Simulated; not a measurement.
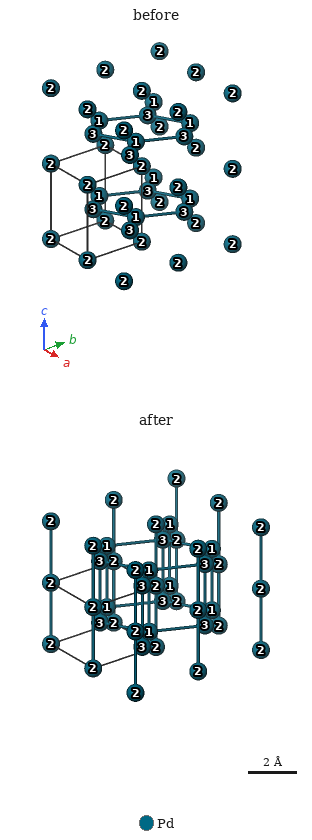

The structure of solid Pd (built on the Hg_191 type) (coarse preliminary run) before (top) and after (bottom) a relaxation, at one scale.

The picture is a ball-and-stick view of the cell of the calculation, repeated 2 × 2 × 2 with one cell outlined, seen slightly off an axis.

Case: Hg type (P6/mmm, No. 191).

Method: DFT PBE, scalar-relativistic, plane waves, PAW.

Input file:
```yaml
crystal:
  lattice:
    - [3.8838905764, 0.0, 0.0]
    - [-1.9419452882, 3.3635479046, 0.0]
    - [0.0, 0.0, 3.3107158238]
  atoms:
    - { symbol: Pd, position: [0.3333333333, 0.6666666667, 0.5] }
    - { symbol: Pd, position: [0.0, 0.0, 0.0] }
    - { symbol: Pd, position: [0.6666666667, 0.3333333333, 0.5] }
basis:
  ecutwfc: 420
kpoints:
  mp_grid: { grid: [6, 6, 6] }
hamiltonian:
  xc: pbe
scf:
  occupations: { method: gaussian, width: 0.1 }
  lower_state_search: "off"
output:
  forces: true
  stress: true
  eigenvalues: true
relax:
  adjacent_minimum: "off"
  f_tol: 0.04
  max_steps: 70
  cell: { stress_tol: 0.4 }
```

Question: What changed between the two?

Answer: No atom moves by more than 0.005 Å relative to the cell. The drawn cell changes as follows: a = b 3.884 → 4.490 Å (+15.6 %), c 3.311 → 2.694 Å (−18.6 %); the volume changes by +8.7 %. Some distances before and after: Pd1–Pd1 3.311 → 2.694 Å, Pd1–Pd3 2.242 → 2.592 Å. The space group stays P6/mmm (No. 191). After 9 accepted moves (11 points after the start) the energy has fallen by 2.599 eV per cell of the calculation. All forces vanish by symmetry, so only the cell relaxes. Pressure: 45.66 GPa at the start and −0.02 GPa at the end. At 2 points the geometry stayed and the basis and grid were re-selected for the new cell (energy shift of 49.6 meV per cell of the calculation at most each time).

The PBE cell relaxation behind this (3 atoms in its input) took 24 s (wall time) on one thread (processor not recorded). The program was a development build.
